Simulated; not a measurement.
# Layer-resolved density of states of 1T-BiTeI monolayer

The density of states of 1T-BiTeI monolayer, projected onto the atoms of each layer (PBE-D3(BJ), 12 × 12 k-points in the plane). Symbols along the top name the layers, the dashed line is the valence edge. The brightest or darkest 1 % of values share one colour.

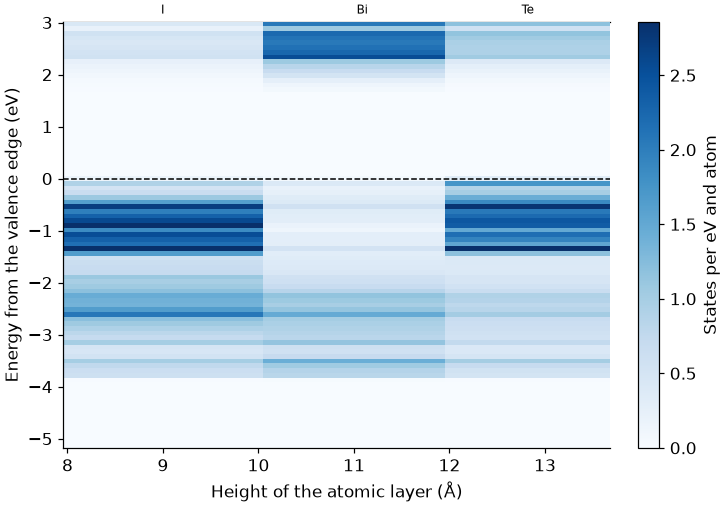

On this mesh of k-points the gap is 1.63 eV, and no layer has states in it. In the top 1 eV of the valence band the Te layer at 12.8 Å has the most states per atom (1.72 per eV), in the lowest 1 eV of the conduction band the Bi layer at 11.1 Å (1.05). Only some of the empty bands were computed, so the map stops below the last of them and may lack states near its top. Spin–orbit coupling is left out. Whether such a sheet can be made isn't tested here.

Measured cost: 25 s on 2 threads of Arm Neoverse V1, shared host (SCF, bands and DOS, PBE-D3(BJ), BiTeI, 3 atoms, k-mesh 12×12×1, cutoff 420 eV).
